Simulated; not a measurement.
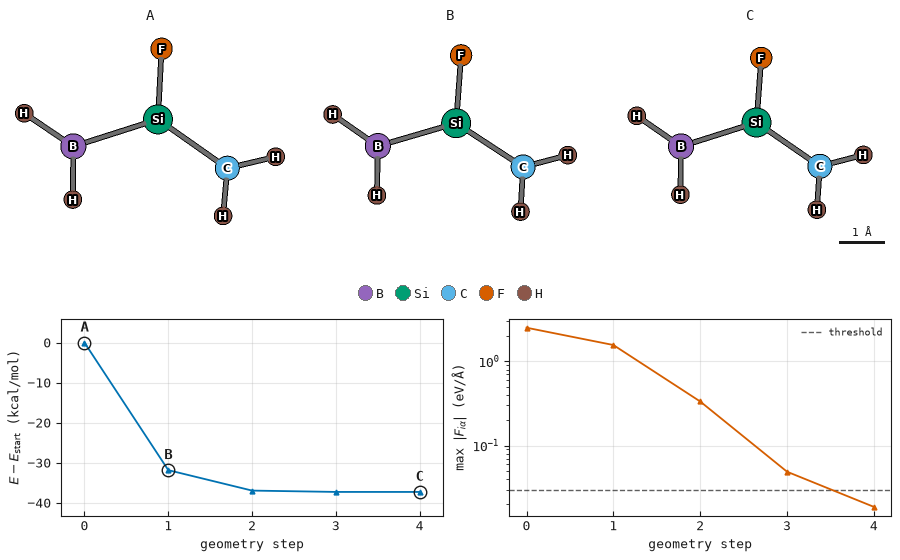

Frames of a relaxation of CH₄BFSi, marked on the history of the run. The picture is a ball-and-stick view, seen at a tilt.



Method: RKS PBE-D4/def2-SVP. Settings: force threshold 0.03 eV/Å; at most 250 steps.

What happens along the run?

An H atom moves most after the best rigid fit: 0.29 Å. Largest moves by element: H 0.29 Å, F 0.23 Å, B 0.18 Å, C 0.18 Å, Si 0.09 Å. Some distances before and after: B–Si 2.193 → 1.954 Å, C–Si 1.913 → 1.736 Å, F–Si 1.788 → 1.640 Å, B–H 1.334 → 1.212 Å. Over 4 geometry steps the energy falls by 37.3 kcal/mol. The largest force component goes from 2.5 to 0.019 eV/Å. Cost: 6.5 s on 2 threads of Arm Neoverse V2, on a shared host. From step 0 to 1: an H atom moves most (0.19 Å), energy −31.8 kcal/mol. From step 1 to 4: an H atom moves most (0.10 Å), energy −5.44 kcal/mol.
